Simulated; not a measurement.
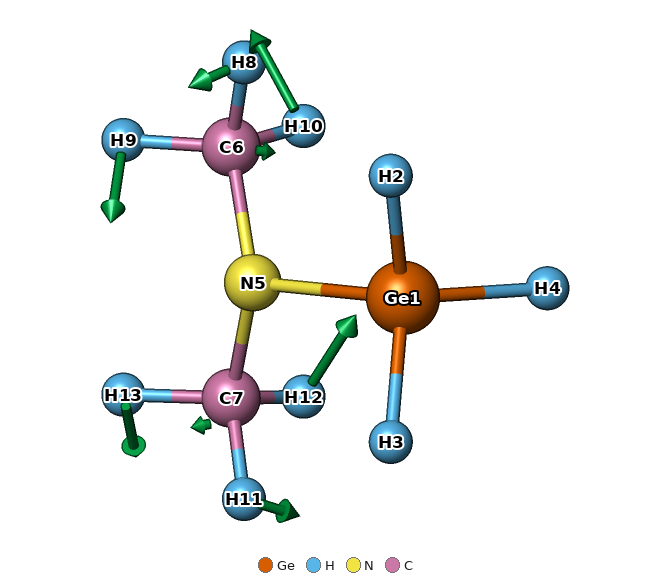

The arrows show one normal mode. Harmonic vibrations computed with RKS PBE0-D4/def2-TZVP at a stationary point of the same level.

Describe the motion.

Answer. Mostly H–C–N bending.

At what wavenumber does it lie?

Answer. 1120 cm⁻¹; it is mode 15 of 33 counted from the lowest.

Timing: a run of the PBE0-D4/def2-TZVP vibrational analysis behind this (13 atoms in its input) needed 1.9 min of wall time on 8 threads of Arm Neoverse V2. The host was shared, so the time is rough. The program was a development build.
